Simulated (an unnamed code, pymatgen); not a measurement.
**Powder pattern of YIr₃C₂**

Space group P6/mmm (no. 191), a = 5.3466 Å, c = 3.0968 Å.

| site | atom | x | y | z |
| --- | --- | --- | --- | --- |
| 3g | Ir | 1/2 | 1/2 | 1/2 |
| 1a | Y | 0 | 0 | 0 |
| 2c | C | 1/3 | 2/3 | 0 |

The structure is made up (other elements in a known structure type) and was relaxed with DFT (PBEsol) in that symmetry; it need not be stable.

Q: Which lines appear with neutrons of λ = 1.494 Å (absorption by Ir left out) between 5° and 85°, and how strong are they (lines of intensity 1 or more; no thermal factor)?

```
2θ (°)   d (Å)      I  hkl
18.568  4.6303   22.2  100
27.917  3.0968    4.3  001
32.452  2.6733    9.2  110
33.739  2.5741   21.5  101
37.648  2.3151   69.5  200
43.326  2.0236  100.0  111
47.514  1.8543   80.2  201
50.534  1.7501    6.9  210
57.689  1.5484   28.9  002
57.892  1.5434    3.4  300
58.718  1.5236   16.5  211
61.153  1.4685    5.1  102
65.472  1.3814   51.5  301
67.768  1.3399    5.3  112
67.954  1.3366   68.2  220
70.955  1.2871   49.9  202
71.138  1.2842    4.1  310
74.991  1.2272    5.0  221
78.058  1.1863   11.2  311
80.204  1.1597    7.2  212
80.379  1.1576   21.5  400
```

The strongest lines are 111 at 43.33°, 201 at 47.51° and 200 at 37.65°. Calculated with pymatgen: kinematic powder neutron diffraction, constant wavelength, bound coherent scattering lengths of natural elements, Lorentz factor 1/(sin² θ cos θ), nuclear scattering alone.

Intensity goes as |F|² × multiplicity × Lorentz factor, with F = Σ b exp(−B s²) × Σ exp 2πi(hx + ky + lz) over the elements, s = sin θ/λ (b in fm):

| hkl | s (Å⁻¹) | Ir: b·T × phase sum | Y: b·T × phase sum | C: b·T × phase sum | abs F | m | L | I |
| --- | --- | --- | --- | --- | --- | --- | --- | --- |
| 111 | 0.247 | 10.60 × (1.00) | 7.75 × (1.00) | 6.65 × (2.00) | 31.6 | 12 | 7.9 | 100.0 |
| 200 | 0.216 | 10.60 × (3.00) | 7.75 × (1.00) | 6.65 × (-1.00) | 32.9 | 6 | 10.1 | 69.5 |
| 300 | 0.324 | 10.60 × (-1.00) | 7.75 × (1.00) | 6.65 × (2.00) | 10.4 | 6 | 4.9 | 3.4 |

For 111, |F| is 60 % of what all atoms in phase would give; for 300 it is 20 %.

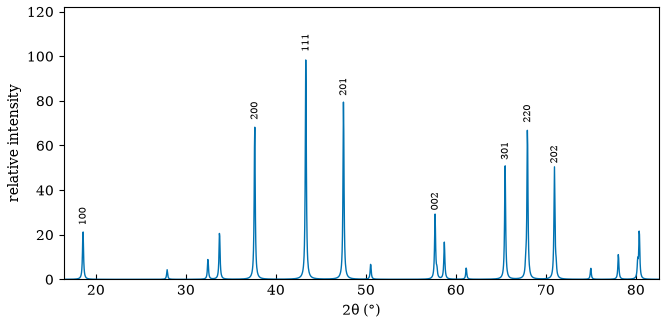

The lines, drawn with a common width; the strongest carry their indices.

Run times and hardware (YIr3C2), all on 4 threads of Arm Neoverse V1, shared host:

| program | run | level | atoms | k-mesh | cutoff | wall time |
| --- | --- | --- | --- | --- | --- | --- |
| pymatgen | neutron powder pattern | – | – | – | – | 2.1 s |
| unnamed code | cell relaxation | PBEsol | 6 | 6×6×8 | 420 eV | 14 s |

[Logs are printed without paths, hosts, clocks, repeated set-up lines and the standing remarks that a program may print on its own settings, such as how far it seeks lower states.]

[A formula made up here can match a known compound.]
